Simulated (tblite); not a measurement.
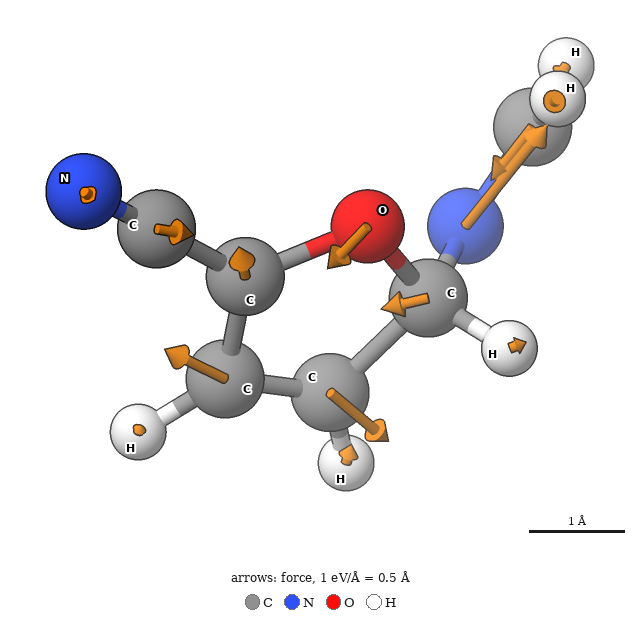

Starting geometry of C$_{6}$H$_{5}$N$_{2}$O (multiplicity 2) with the computed forces as orange arrows. Style: ball-and-stick. Shown from a free direction.

Level of theory: GFN2-xTB geometry optimisation, gas phase (tblite). 

Q: Is this structure relaxed? If not, where do the atoms go?

A: It isn't relaxed: the largest force vector, on an N atom, is 3.19 eV/Å. The final displacements have little in common with the starting forces (cosine between the two patterns 0.20). Over 62 geometry steps the energy falls by 37.3 kJ/mol. An H atom moves most after the best rigid fit: 1.07 Å. By element the largest moves are H 1.07 Å, N 0.54 Å, O 0.33 Å, C 0.29 Å. Among the contacts that change: C–O 1.398 → 1.360 Å, C–N 1.290 → 1.252 Å, C–C 1.320 → 1.356 Å, C–C 1.414 → 1.385 Å. Bond angles that change, for instance: C–N–C 113.2° → 122.8°, N–C–H 111.3° → 105.6°, C–C–H 126.0° → 129.4°. Among other motions, torsion angles change about C–N by about 50°.

Run time: the GFN2-xTB geometry optimisation behind this (14 atoms in its input) needed 0.37 s (wall time) on one thread of Arm Neoverse V1, with a peak memory of 0.18 GiB. The host was shared with other jobs.
